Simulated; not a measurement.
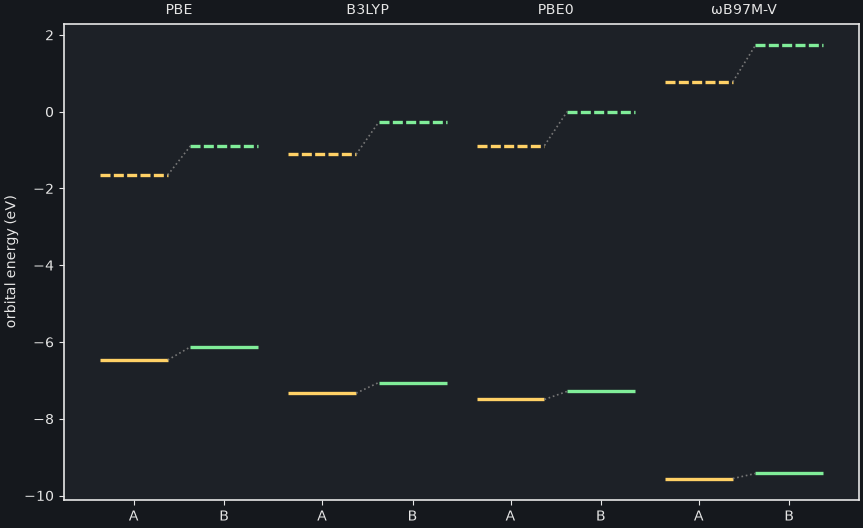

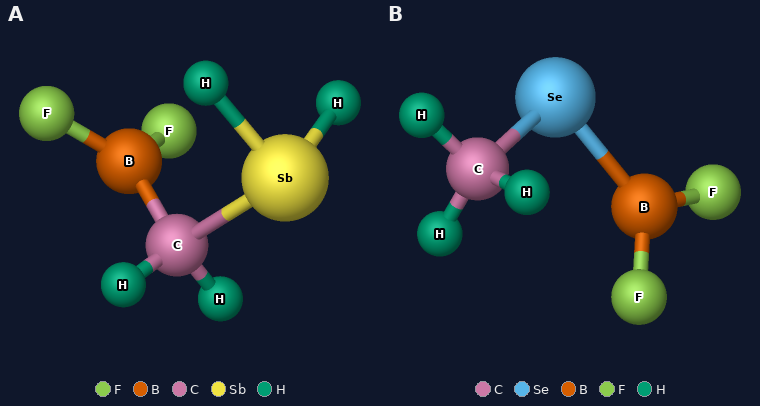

One change: A, CH₄BF₂Sb (SMILES FB(F)[CH2][SbH2]), becomes B, CH₃BF₂Se (SMILES C[Se]B(F)F). CH₄Sb (bound through C) on B is replaced by CH₃Se (bound through Se). HOMO (solid) and LUMO (dashed) computed in def2-TZVPP at PBE0-D4/def2-TZVP geometries, both minima by their frequencies, gas phase. Empty levels above zero depend strongly on the basis.

What does the change do to HOMO and LUMO?

Answer. PBE: the HOMO rises by 0.34 eV, the LUMO rises by 0.76 eV, and the separation goes from 4.82 to 5.23 eV. B3LYP: the HOMO rises by 0.28 eV, the LUMO rises by 0.84 eV, and the separation goes from 6.22 to 6.78 eV. PBE0: the HOMO rises by 0.21 eV, the LUMO rises by 0.88 eV, and the separation goes from 6.61 to 7.29 eV. ωB97M-V: the HOMO rises by 0.13 eV, the LUMO rises by 0.95 eV, and the separation goes from 10.34 to 11.16 eV.

Do the functionals agree on the effect?

Answer. They agree on the direction for both levels; the HOMO shift lies between 0.13 and 0.34 eV and the LUMO shift between 0.76 and 0.95 eV, while the separations themselves differ by up to 5.9 eV between functionals.

Known limits of this run: core potentials past krypton; spin-orbit coupling is left out, and with Sb it can shift these values; one conformer of each flexible molecule.
